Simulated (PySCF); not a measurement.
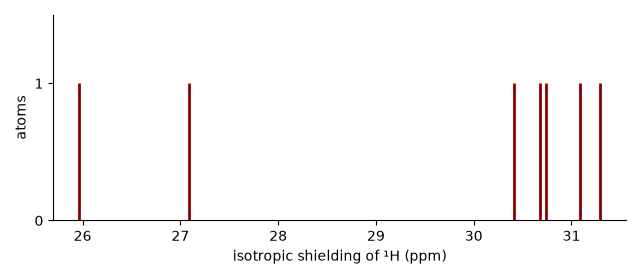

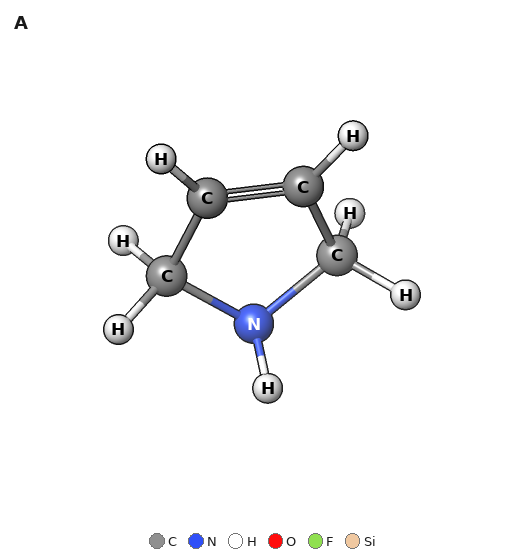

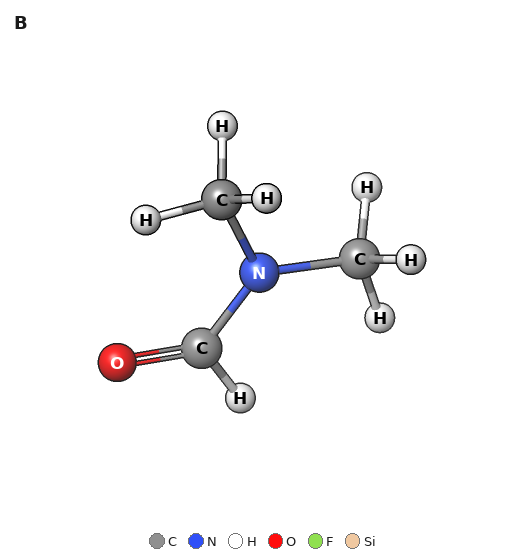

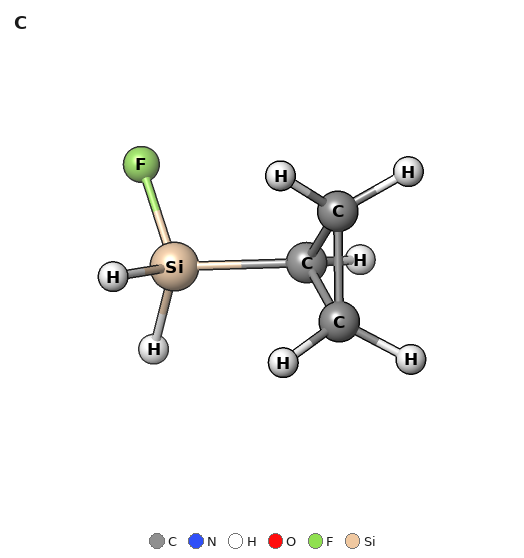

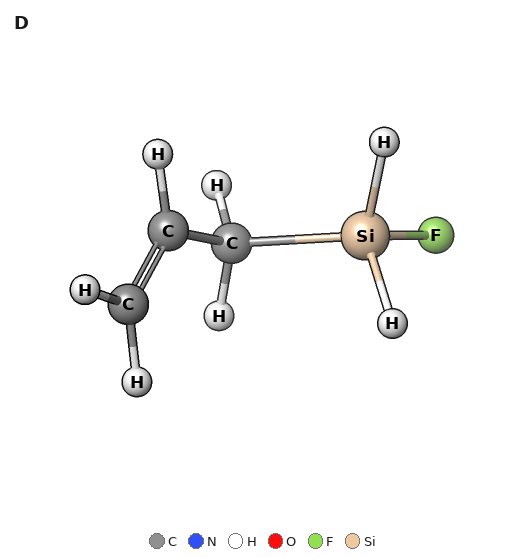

The sticks are computed shieldings of one of the molecules, for one fixed geometry (PBE0-D3(BJ)/def2-SVP) with near-equal lines merged to their mean. Low shielding means a high chemical shift. Method: GIAO PBE0/pcSseg-1 NMR shielding, non-relativistic, gas phase (PySCF 2.14.0).

Which molecule gives this pattern?

Answer. C, `F[SiH2]C1CC1`. Its 7 H atoms give lines at 25.97, 27.09, 30.41, 30.67, 30.74, 31.09, 31.29 ppm.

Timing: 4 timed runs behind this (PBE0/pcSseg-1 NMR shielding; inputs of 12 atoms) took 7.4 to 9.7 s of wall time each, on one thread (processor not recorded).
